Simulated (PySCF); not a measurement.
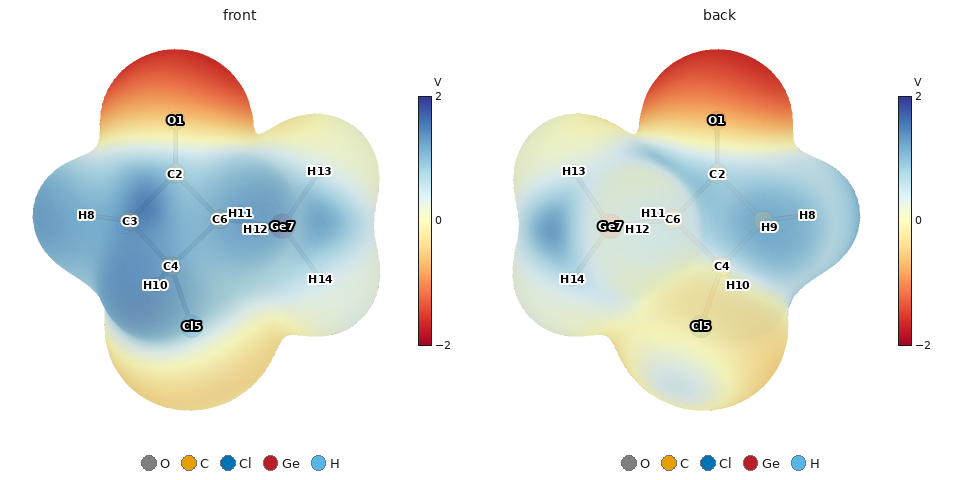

*C4H7ClGeO. The electrostatic potential painted on the density surface at 0.002 e/bohr³, seen from the front and from behind; red is negative and blue positive.*

Geometry: GFN2-xTB.

All numbers below come from PBE0/def2-SVPD, SCF density, gas phase in PySCF 2.14.0.

```json
{"atom": "O", "x (Å)": "0.5044", "y (Å)": "-0.5298", "z (Å)": "-2.3673"}
{"atom": "C", "x (Å)": "-0.0311", "y (Å)": "-0.1388", "z (Å)": "-1.3713"}
{"atom": "C", "x (Å)": "-1.4340", "y (Å)": "-0.2767", "z (Å)": "-0.8061"}
{"atom": "C", "x (Å)": "-1.0298", "y (Å)": "0.7299", "z (Å)": "0.2785"}
{"atom": "Cl", "x (Å)": "-1.2338", "y (Å)": "0.1633", "z (Å)": "1.9422"}
{"atom": "C", "x (Å)": "0.4212", "y (Å)": "0.6707", "z (Å)": "-0.1978"}
{"atom": "Ge", "x (Å)": "1.5844", "y (Å)": "-0.4639", "z (Å)": "0.9568"}
{"atom": "H", "x (Å)": "-2.2457", "y (Å)": "0.0202", "z (Å)": "-1.4672"}
{"atom": "H", "x (Å)": "-1.6348", "y (Å)": "-1.2771", "z (Å)": "-0.4245"}
{"atom": "H", "x (Å)": "-1.5126", "y (Å)": "1.7032", "z (Å)": "0.2004"}
{"atom": "H", "x (Å)": "0.9198", "y (Å)": "1.6135", "z (Å)": "-0.4185"}
{"atom": "H", "x (Å)": "0.9752", "y (Å)": "-1.8073", "z (Å)": "1.1637"}
{"atom": "H", "x (Å)": "2.8790", "y (Å)": "-0.6245", "z (Å)": "0.2283"}
{"atom": "H", "x (Å)": "1.8370", "y (Å)": "0.2169", "z (Å)": "2.2606"}
```

Describe the electrostatic potential map.

The most negative region (about −1.6 V) lies over O1, the most positive (about +1.4 V) over the C and H atoms. Cl5 shows a σ-hole: about +0.5 V at the tip opposite its bond, against about −0.2 V on its flanks. O1 is a likely acceptor of a hydrogen bond.

What dipole moment does the calculation give?

Its dipole moment is 2.10 D.

Cost: the TDDFT PBE0/def2-SVPD run behind this (14 atoms in its input) needed 63 s (wall time) on one thread of Arm Neoverse V1, with a peak memory of 0.87 GiB. The host was shared with other jobs, which can slow a run.
